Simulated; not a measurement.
# Molecular dynamics of ZrHClOF2 (part 1 of 5)

ZrHClOF2, computed with RKS PBE0-D4/def2-SVP.

It belongs to a series of runs on one base structure; here: dynamics from the last frame of an earlier run. Figures and captions count atoms from 1; the log counts them from 0 in places.

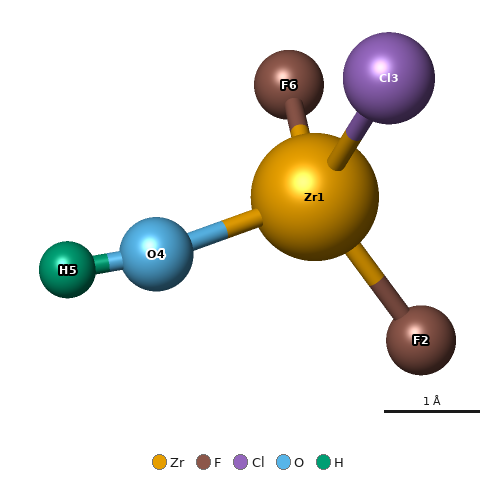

*The starting structure (ball-and-stick view, seen at a tilt; atoms are numbered from 1 in the order of the input). Sticks mark near contacts.*

Bond lengths as drawn: Cl–Zr 2.34 Å, F–Zr 1.94 to 1.95 Å, H–O 0.96 Å and O–Zr 1.88 Å.

The input
```yaml
crystal:
  periodic: [false, false, false]
  atoms:
    - { symbol: Zr, position_ang: [-0.016532, -0.107893, 0.03807] }
    - { symbol: F, position_ang: [-0.074517, -0.006939, 1.984617] }
    - { symbol: Cl, position_ang: [2.097864, 0.179255, -0.926656] }
    - { symbol: O, position_ang: [-0.995477, 1.303461, -0.723273] }
    - { symbol: H, position_ang: [-1.619453, 1.838461, -1.216351] }
    - { symbol: F, position_ang: [-0.764462, -1.793178, -0.560064] }
basis:
  gaussian: { orbitals: def2-SVP }
hamiltonian:
  xc: pbe0
  dispersion: d4
md:
  timestep: 0.5
  n_steps: 166
  ensemble: nve
  temperature: 500.0
  initial_velocities: maxwell_boltzmann
  seed: 478567
  masses: [{ species: H, mass: 2.014 }]
```

Run as:
```bash
dft run input.yaml --threads 2 --pin off --max-ram 3072MiB --backend cpu --events-out ev --progress --plain --runs-dir out
```

Output
```
Engine: dft, aarch64-unknown-linux-gnu
Functional definition: PBE0
  parameter a = 0.25
  parameter kappa = 0.804
  parameter beta = 0.06672455060314922
  exchange = (1 - a)*pbe_x(kappa = kappa, mu = beta*pi^2/3) + a*exact_x
  correlation = pbe_c(beta = beta)
994 factors; integrals over basis functions are off by at most 3.0e-4 eV
mean field evaluation 1: about -21278.7474 eV, gradient 7.0e1 eV
mean field evaluation 2: about -21229.8537 eV, gradient 1.8e2 eV
mean field evaluation 4: about -21287.0766 eV, gradient 7.3e0 eV
mean field evaluation 8: about -21287.2224 eV, gradient 5.8e-1 eV
mean field evaluation 16: about -21287.2232 eV, gradient 2.3e-5 eV
mean field -21287.22322394 eV, -782.2910244815 hartree, gradient 2.4e-5 eV, S^2 0.000000; 0 other end points of the search recorded, 0 dependent functions left out
the calculation of the forces begins
reference -21287.22328488 eV, -782.2910267211 hartree; 28, 28 occupied and 68, 68 virtual orbitals, 994 factors
md step     0: t =     0.00 fs  T =   500.0 K  F+E_penalty+E_count = -21287.33737488 eV  E_kin = 0.258520 eV  conserved = -21287.07885488 eV  (29 SCF iters)
these checks for a lower state are left out or cut short: starts, cluster_reference, orbital_swaps, neighbouring_geometries, increment
994 factors; integrals over basis functions are off by at most 3.0e-4 eV
mean field -21287.21796505 eV, -782.2908312209 hartree, gradient 1.2e-5 eV, S^2 0.000000; 0 other end points of the search recorded, 0 dependent functions left out
the calculation of the forces begins
reference -21287.21802604 eV, -782.2908334625 hartree; 28, 28 occupied and 68, 68 virtual orbitals, 994 factors
md step     1: t =     0.50 fs  T =   489.9 K  F+E_penalty+E_count = -21287.33213038 eV  E_kin = 0.253291 eV  conserved = -21287.07883948 eV  (32 SCF iters, 3 dispersion substeps)
[... from here on the SCF iterations and repeated set-up lines of each step are left out, up to the last step ...]
md step     2: t =     1.00 fs  T =   474.5 K  F+E_penalty+E_count = -21287.32411755 eV  E_kin = 0.245349 eV  conserved = -21287.07876862 eV  (25 SCF iters, 3 dispersion substeps)
md step     3: t =     1.50 fs  T =   456.1 K  F+E_penalty+E_count = -21287.31449265 eV  E_kin = 0.235834 eV  conserved = -21287.07865847 eV  (26 SCF iters, 3 dispersion substeps)
md step     4: t =     2.00 fs  T =   438.0 K  F+E_penalty+E_count = -21287.30500076 eV  E_kin = 0.226456 eV  conserved = -21287.07854469 eV  (26 SCF iters, 3 dispersion substeps)
md step     5: t =     2.50 fs  T =   423.5 K  F+E_penalty+E_count = -21287.29742815 eV  E_kin = 0.218960 eV  conserved = -21287.07846804 eV  (24 SCF iters, 3 dispersion substeps)
md step     6: t =     3.00 fs  T =   414.9 K  F+E_penalty+E_count = -21287.29297153 eV  E_kin = 0.214514 eV  conserved = -21287.07845764 eV  (24 SCF iters, 3 dispersion substeps)
md step     7: t =     3.50 fs  T =   412.5 K  F+E_penalty+E_count = -21287.29179452 eV  E_kin = 0.213279 eV  conserved = -21287.07851597 eV  (24 SCF iters, 3 dispersion substeps)
md step     8: t =     4.00 fs  T =   414.6 K  F+E_penalty+E_count = -21287.29298992 eV  E_kin = 0.214372 eV  conserved = -21287.07861759 eV  (24 SCF iters, 3 dispersion substeps)
md step     9: t =     4.50 fs  T =   418.2 K  F+E_penalty+E_count = -21287.29496695 eV  E_kin = 0.216245 eV  conserved = -21287.07872197 eV  (24 SCF iters, 3 dispersion substeps)
md step    10: t =     5.00 fs  T =   420.2 K  F+E_penalty+E_count = -21287.29607275 eV  E_kin = 0.217281 eV  conserved = -21287.07879216 eV  (25 SCF iters, 3 dispersion substeps)
md step    11: t =     5.50 fs  T =   418.5 K  F+E_penalty+E_count = -21287.29516890 eV  E_kin = 0.216361 eV  conserved = -21287.07880808 eV  (26 SCF iters, 3 dispersion substeps)
md step    12: t =     6.00 fs  T =   412.3 K  F+E_penalty+E_count = -21287.29195396 eV  E_kin = 0.213184 eV  conserved = -21287.07877037 eV  (25 SCF iters, 3 dispersion substeps)
md step    13: t =     6.50 fs  T =   402.8 K  F+E_penalty+E_count = -21287.28697004 eV  E_kin = 0.208275 eV  conserved = -21287.07869510 eV  (24 SCF iters, 3 dispersion substeps)
md step    14: t =     7.00 fs  T =   392.2 K  F+E_penalty+E_count = -21287.28136372 eV  E_kin = 0.202758 eV  conserved = -21287.07860559 eV  (24 SCF iters, 3 dispersion substeps)
md step    15: t =     7.50 fs  T =   382.9 K  F+E_penalty+E_count = -21287.27652493 eV  E_kin = 0.198000 eV  conserved = -21287.07852467 eV  (24 SCF iters, 3 dispersion substeps)
md step    16: t =     8.00 fs  T =   377.6 K  F+E_penalty+E_count = -21287.27372187 eV  E_kin = 0.195251 eV  conserved = -21287.07847057 eV  (24 SCF iters, 3 dispersion substeps)
md step    17: t =     8.50 fs  T =   377.8 K  F+E_penalty+E_count = -21287.27380716 eV  E_kin = 0.195353 eV  conserved = -21287.07845439 eV  (24 SCF iters, 3 dispersion substeps)
md step    18: t =     9.00 fs  T =   384.0 K  F+E_penalty+E_count = -21287.27703631 eV  E_kin = 0.198557 eV  conserved = -21287.07847946 eV  (24 SCF iters, 3 dispersion substeps)
md step    19: t =     9.50 fs  T =   395.5 K  F+E_penalty+E_count = -21287.28301248 eV  E_kin = 0.204471 eV  conserved = -21287.07854129 eV  (25 SCF iters, 3 dispersion substeps)
md step    20: t =    10.00 fs  T =   410.3 K  F+E_penalty+E_count = -21287.29076073 eV  E_kin = 0.212133 eV  conserved = -21287.07862767 eV  (25 SCF iters, 3 dispersion substeps)
md step    21: t =    10.50 fs  T =   425.9 K  F+E_penalty+E_count = -21287.29892760 eV  E_kin = 0.220208 eV  conserved = -21287.07871955 eV  (24 SCF iters, 3 dispersion substeps)
md step    22: t =    11.00 fs  T =   439.6 K  F+E_penalty+E_count = -21287.30608843 eV  E_kin = 0.227295 eV  conserved = -21287.07879340 eV  (25 SCF iters, 3 dispersion substeps)
md step    23: t =    11.50 fs  T =   449.3 K  F+E_penalty+E_count = -21287.31111889 eV  E_kin = 0.232292 eV  conserved = -21287.07882672 eV  (29 SCF iters, 3 dispersion substeps)
md step    24: t =    12.00 fs  T =   454.0 K  F+E_penalty+E_count = -21287.31354565 eV  E_kin = 0.234741 eV  conserved = -21287.07880507 eV  (32 SCF iters, 3 dispersion substeps)
md step    25: t =    12.50 fs  T =   454.6 K  F+E_penalty+E_count = -21287.31375764 eV  E_kin = 0.235027 eV  conserved = -21287.07873064 eV  (32 SCF iters, 3 dispersion substeps)
md step    26: t =    13.00 fs  T =   453.2 K  F+E_penalty+E_count = -21287.31295553 eV  E_kin = 0.234329 eV  conserved = -21287.07862645 eV  (25 SCF iters, 3 dispersion substeps)
md step    27: t =    13.50 fs  T =   453.1 K  F+E_penalty+E_count = -21287.31278491 eV  E_kin = 0.234254 eV  conserved = -21287.07853098 eV  (26 SCF iters, 3 dispersion substeps)
md step    28: t =    14.00 fs  T =   456.9 K  F+E_penalty+E_count = -21287.31473771 eV  E_kin = 0.236254 eV  conserved = -21287.07848367 eV  (25 SCF iters, 3 dispersion substeps)
md step    29: t =    14.50 fs  T =   466.2 K  F+E_penalty+E_count = -21287.31954884 eV  E_kin = 0.241042 eV  conserved = -21287.07850634 eV  (25 SCF iters, 3 dispersion substeps)
md step    30: t =    15.00 fs  T =   480.2 K  F+E_penalty+E_count = -21287.32686448 eV  E_kin = 0.248272 eV  conserved = -21287.07859206 eV  (26 SCF iters, 3 dispersion substeps)
md step    31: t =    15.50 fs  T =   496.4 K  F+E_penalty+E_count = -21287.33534741 eV  E_kin = 0.256639 eV  conserved = -21287.07870875 eV  (25 SCF iters, 3 dispersion substeps)
md step    32: t =    16.00 fs  T =   511.3 K  F+E_penalty+E_count = -21287.34316590 eV  E_kin = 0.264351 eV  conserved = -21287.07881519 eV  (32 SCF iters, 3 dispersion substeps)
md step    33: t =    16.50 fs  T =   521.7 K  F+E_penalty+E_count = -21287.34862992 eV  E_kin = 0.269752 eV  conserved = -21287.07887831 eV  (32 SCF iters, 3 dispersion substeps)
md step    34: t =    17.00 fs  T =   525.7 K  F+E_penalty+E_count = -21287.35070585 eV  E_kin = 0.271821 eV  conserved = -21287.07888471 eV  (32 SCF iters, 3 dispersion substeps)
md step    35: t =    17.50 fs  T =   523.0 K  F+E_penalty+E_count = -21287.34924127 eV  E_kin = 0.270401 eV  conserved = -21287.07884028 eV  (32 SCF iters, 3 dispersion substeps)
md step    36: t =    18.00 fs  T =   514.7 K  F+E_penalty+E_count = -21287.34488904 eV  E_kin = 0.266125 eV  conserved = -21287.07876364 eV  (33 SCF iters, 3 dispersion substeps)
md step    37: t =    18.50 fs  T =   503.1 K  F+E_penalty+E_count = -21287.33882506 eV  E_kin = 0.260147 eV  conserved = -21287.07867804 eV  (32 SCF iters, 3 dispersion substeps)
md step    38: t =    19.00 fs  T =   490.8 K  F+E_penalty+E_count = -21287.33238530 eV  E_kin = 0.253781 eV  conserved = -21287.07860465 eV  (26 SCF iters, 3 dispersion substeps)
md step    39: t =    19.50 fs  T =   480.0 K  F+E_penalty+E_count = -21287.32672645 eV  E_kin = 0.248167 eV  conserved = -21287.07855907 eV  (26 SCF iters, 3 dispersion substeps)
md step    40: t =    20.00 fs  T =   472.0 K  F+E_penalty+E_count = -21287.32257183 eV  E_kin = 0.244022 eV  conserved = -21287.07854983 eV  (26 SCF iters, 3 dispersion substeps)
md step    41: t =    20.50 fs  T =   467.1 K  F+E_penalty+E_count = -21287.32007032 eV  E_kin = 0.241492 eV  conserved = -21287.07857812 eV  (26 SCF iters, 3 dispersion substeps)
md step    42: t =    21.00 fs  T =   464.4 K  F+E_penalty+E_count = -21287.31877595 eV  E_kin = 0.240138 eV  conserved = -21287.07863787 eV  (25 SCF iters, 3 dispersion substeps)
md step    43: t =    21.50 fs  T =   462.3 K  F+E_penalty+E_count = -21287.31774772 eV  E_kin = 0.239032 eV  conserved = -21287.07871596 eV  (32 SCF iters, 3 dispersion substeps)
md step    44: t =    22.00 fs  T =   458.3 K  F+E_penalty+E_count = -21287.31576292 eV  E_kin = 0.236970 eV  conserved = -21287.07879341 eV  (31 SCF iters, 3 dispersion substeps)
md step    45: t =    22.50 fs  T =   450.2 K  F+E_penalty+E_count = -21287.31162351 eV  E_kin = 0.232776 eV  conserved = -21287.07884787 eV  (33 SCF iters, 3 dispersion substeps)
md step    46: t =    23.00 fs  T =   436.4 K  F+E_penalty+E_count = -21287.30450863 eV  E_kin = 0.225650 eV  conserved = -21287.07885897 eV  (32 SCF iters, 3 dispersion substeps)
md step    47: t =    23.50 fs  T =   416.7 K  F+E_penalty+E_count = -21287.29428845 eV  E_kin = 0.215473 eV  conserved = -21287.07881564 eV  (33 SCF iters, 3 dispersion substeps)
md step    48: t =    24.00 fs  T =   392.5 K  F+E_penalty+E_count = -21287.28168421 eV  E_kin = 0.202961 eV  conserved = -21287.07872355 eV  (33 SCF iters, 3 dispersion substeps)
md step    49: t =    24.50 fs  T =   366.6 K  F+E_penalty+E_count = -21287.26816654 eV  E_kin = 0.189559 eV  conserved = -21287.07860755 eV  (24 SCF iters, 3 dispersion substeps)
md step    50: t =    25.00 fs  T =   342.4 K  F+E_penalty+E_count = -21287.25555979 eV  E_kin = 0.177054 eV  conserved = -21287.07850584 eV  (25 SCF iters, 3 dispersion substeps)
md step    51: t =    25.50 fs  T =   323.0 K  F+E_penalty+E_count = -21287.24545180 eV  E_kin = 0.166997 eV  conserved = -21287.07845481 eV  (25 SCF iters, 3 dispersion substeps)
md step    52: t =    26.00 fs  T =   309.8 K  F+E_penalty+E_count = -21287.23863827 eV  E_kin = 0.160166 eV  conserved = -21287.07847212 eV  (25 SCF iters, 3 dispersion substeps)
md step    53: t =    26.50 fs  T =   302.3 K  F+E_penalty+E_count = -21287.23485500 eV  E_kin = 0.156307 eV  conserved = -21287.07854810 eV  (25 SCF iters, 3 dispersion substeps)
md step    54: t =    27.00 fs  T =   298.4 K  F+E_penalty+E_count = -21287.23292739 eV  E_kin = 0.154277 eV  conserved = -21287.07864990 eV  (25 SCF iters, 3 dispersion substeps)
md step    55: t =    27.50 fs  T =   295.0 K  F+E_penalty+E_count = -21287.23126479 eV  E_kin = 0.152526 eV  conserved = -21287.07873870 eV  (25 SCF iters, 3 dispersion substeps)
md step    56: t =    28.00 fs  T =   289.5 K  F+E_penalty+E_count = -21287.22846122 eV  E_kin = 0.149676 eV  conserved = -21287.07878510 eV  (26 SCF iters, 3 dispersion substeps)
md step    57: t =    28.50 fs  T =   280.4 K  F+E_penalty+E_count = -21287.22375748 eV  E_kin = 0.144979 eV  conserved = -21287.07877827 eV  (25 SCF iters, 3 dispersion substeps)
md step    58: t =    29.00 fs  T =   267.9 K  F+E_penalty+E_count = -21287.21722275 eV  E_kin = 0.138497 eV  conserved = -21287.07872536 eV  (26 SCF iters, 3 dispersion substeps)
md step    59: t =    29.50 fs  T =   253.4 K  F+E_penalty+E_count = -21287.20965648 eV  E_kin = 0.131012 eV  conserved = -21287.07864495 eV  (26 SCF iters, 3 dispersion substeps)
md step    60: t =    30.00 fs  T =   239.3 K  F+E_penalty+E_count = -21287.20230510 eV  E_kin = 0.123746 eV  conserved = -21287.07855939 eV  (26 SCF iters, 3 dispersion substeps)
md step    61: t =    30.50 fs  T =   228.3 K  F+E_penalty+E_count = -21287.19651132 eV  E_kin = 0.118023 eV  conserved = -21287.07848879 eV  (25 SCF iters, 3 dispersion substeps)
md step    62: t =    31.00 fs  T =   222.3 K  F+E_penalty+E_count = -21287.19339125 eV  E_kin = 0.114943 eV  conserved = -21287.07844787 eV  (25 SCF iters, 3 dispersion substeps)
md step    63: t =    31.50 fs  T =   222.7 K  F+E_penalty+E_count = -21287.19359458 eV  E_kin = 0.115150 eV  conserved = -21287.07844459 eV  (25 SCF iters, 3 dispersion substeps)
md step    64: t =    32.00 fs  T =   229.6 K  F+E_penalty+E_count = -21287.19717337 eV  E_kin = 0.118694 eV  conserved = -21287.07847985 eV  (25 SCF iters, 3 dispersion substeps)
md step    65: t =    32.50 fs  T =   241.8 K  F+E_penalty+E_count = -21287.20356697 eV  E_kin = 0.125020 eV  conserved = -21287.07854746 eV  (25 SCF iters, 3 dispersion substeps)
md step    66: t =    33.00 fs  T =   257.4 K  F+E_penalty+E_count = -21287.21170391 eV  E_kin = 0.133070 eV  conserved = -21287.07863436 eV  (25 SCF iters, 3 dispersion substeps)
md step    67: t =    33.50 fs  T =   273.7 K  F+E_penalty+E_count = -21287.22021536 eV  E_kin = 0.141494 eV  conserved = -21287.07872153 eV  (25 SCF iters, 3 dispersion substeps)
md step    68: t =    34.00 fs  T =   288.1 K  F+E_penalty+E_count = -21287.22774124 eV  E_kin = 0.148955 eV  conserved = -21287.07878667 eV  (29 SCF iters, 3 dispersion substeps)
md step    69: t =    34.50 fs  T =   298.8 K  F+E_penalty+E_count = -21287.23328224 eV  E_kin = 0.154473 eV  conserved = -21287.07880941 eV  (25 SCF iters, 3 dispersion substeps)
md step    70: t =    35.00 fs  T =   305.1 K  F+E_penalty+E_count = -21287.23651300 eV  E_kin = 0.157734 eV  conserved = -21287.07877882 eV  (33 SCF iters, 3 dispersion substeps)
md step    71: t =    35.50 fs  T =   308.0 K  F+E_penalty+E_count = -21287.23794094 eV  E_kin = 0.159240 eV  conserved = -21287.07870063 eV  (26 SCF iters, 3 dispersion substeps)
md step    72: t =    36.00 fs  T =   309.8 K  F+E_penalty+E_count = -21287.23880315 eV  E_kin = 0.160204 eV  conserved = -21287.07859964 eV  (25 SCF iters, 3 dispersion substeps)
md step    73: t =    36.50 fs  T =   313.6 K  F+E_penalty+E_count = -21287.24067131 eV  E_kin = 0.162157 eV  conserved = -21287.07851434 eV  (26 SCF iters, 3 dispersion substeps)
md step    74: t =    37.00 fs  T =   321.8 K  F+E_penalty+E_count = -21287.24486385 eV  E_kin = 0.166383 eV  conserved = -21287.07848038 eV  (24 SCF iters, 3 dispersion substeps)
md step    75: t =    37.50 fs  T =   335.3 K  F+E_penalty+E_count = -21287.25190038 eV  E_kin = 0.173386 eV  conserved = -21287.07851452 eV  (25 SCF iters, 3 dispersion substeps)
md step    76: t =    38.00 fs  T =   353.2 K  F+E_penalty+E_count = -21287.26124776 eV  E_kin = 0.182642 eV  conserved = -21287.07860583 eV  (25 SCF iters, 3 dispersion substeps)
md step    77: t =    38.50 fs  T =   372.8 K  F+E_penalty+E_count = -21287.27148655 eV  E_kin = 0.192765 eV  conserved = -21287.07872111 eV  (33 SCF iters, 3 dispersion substeps)
md step    78: t =    39.00 fs  T =   390.7 K  F+E_penalty+E_count = -21287.28081653 eV  E_kin = 0.201996 eV  conserved = -21287.07882078 eV  (33 SCF iters, 3 dispersion substeps)
md step    79: t =    39.50 fs  T =   403.8 K  F+E_penalty+E_count = -21287.28766491 eV  E_kin = 0.208789 eV  conserved = -21287.07887555 eV  (33 SCF iters, 3 dispersion substeps)
md step    80: t =    40.00 fs  T =   410.6 K  F+E_penalty+E_count = -21287.29114738 eV  E_kin = 0.212273 eV  conserved = -21287.07887480 eV  (32 SCF iters, 3 dispersion substeps)
md step    81: t =    40.50 fs  T =   410.8 K  F+E_penalty+E_count = -21287.29124482 eV  E_kin = 0.212419 eV  conserved = -21287.07882606 eV  (32 SCF iters, 3 dispersion substeps)
md step    82: t =    41.00 fs  T =   406.1 K  F+E_penalty+E_count = -21287.28869821 eV  E_kin = 0.209950 eV  conserved = -21287.07874831 eV  (33 SCF iters, 3 dispersion substeps)
md step    83: t =    41.50 fs  T =   398.5 K  F+E_penalty+E_count = -21287.28471826 eV  E_kin = 0.206054 eV  conserved = -21287.07866421 eV  (33 SCF iters, 3 dispersion substeps)
md step    84: t =    42.00 fs  T =   390.8 K  F+E_penalty+E_count = -21287.28062888 eV  E_kin = 0.202035 eV  conserved = -21287.07859417 eV  (33 SCF iters, 3 dispersion substeps)
md step    85: t =    42.50 fs  T =   384.9 K  F+E_penalty+E_count = -21287.27753959 eV  E_kin = 0.198986 eV  conserved = -21287.07855309 eV  (25 SCF iters, 3 dispersion substeps)
md step    86: t =    43.00 fs  T =   382.1 K  F+E_penalty+E_count = -21287.27610286 eV  E_kin = 0.197554 eV  conserved = -21287.07854896 eV  (25 SCF iters, 3 dispersion substeps)
md step    87: t =    43.50 fs  T =   382.6 K  F+E_penalty+E_count = -21287.27638274 eV  E_kin = 0.197800 eV  conserved = -21287.07858246 eV  (25 SCF iters, 3 dispersion substeps)
md step    88: t =    44.00 fs  T =   385.3 K  F+E_penalty+E_count = -21287.27784364 eV  E_kin = 0.199197 eV  conserved = -21287.07864690 eV  (25 SCF iters, 3 dispersion substeps)
md step    89: t =    44.50 fs  T =   388.2 K  F+E_penalty+E_count = -21287.27946128 eV  E_kin = 0.200733 eV  conserved = -21287.07872836 eV  (29 SCF iters, 3 dispersion substeps)
md step    90: t =    45.00 fs  T =   389.0 K  F+E_penalty+E_count = -21287.27995045 eV  E_kin = 0.201144 eV  conserved = -21287.07880665 eV  (32 SCF iters, 3 dispersion substeps)
md step    91: t =    45.50 fs  T =   385.3 K  F+E_penalty+E_count = -21287.27808856 eV  E_kin = 0.199230 eV  conserved = -21287.07885860 eV  (32 SCF iters, 3 dispersion substeps)
md step    92: t =    46.00 fs  T =   375.6 K  F+E_penalty+E_count = -21287.27308116 eV  E_kin = 0.194217 eV  conserved = -21287.07886367 eV  (32 SCF iters, 3 dispersion substeps)
md step    93: t =    46.50 fs  T =   359.9 K  F+E_penalty+E_count = -21287.26487622 eV  E_kin = 0.186064 eV  conserved = -21287.07881226 eV  (32 SCF iters, 3 dispersion substeps)
md step    94: t =    47.00 fs  T =   339.6 K  F+E_penalty+E_count = -21287.25430134 eV  E_kin = 0.175588 eV  conserved = -21287.07871305 eV  (32 SCF iters, 3 dispersion substeps)
md step    95: t =    47.50 fs  T =   317.8 K  F+E_penalty+E_count = -21287.24291560 eV  E_kin = 0.164321 eV  conserved = -21287.07859469 eV  (26 SCF iters, 3 dispersion substeps)
md step    96: t =    48.00 fs  T =   298.0 K  F+E_penalty+E_count = -21287.23255786 eV  E_kin = 0.154060 eV  conserved = -21287.07849834 eV  (24 SCF iters, 3 dispersion substeps)
```

Run time: a run of the PBE0-D4/def2-SVP dynamics calculation behind this (6 atoms in its input) took 8 min on 2 threads of Intel Xeon Platinum 8259CL (Skylake/Cascade Lake), with a peak memory of 0.23 GiB. The host was shared, so the time is rough. The program was a development build.
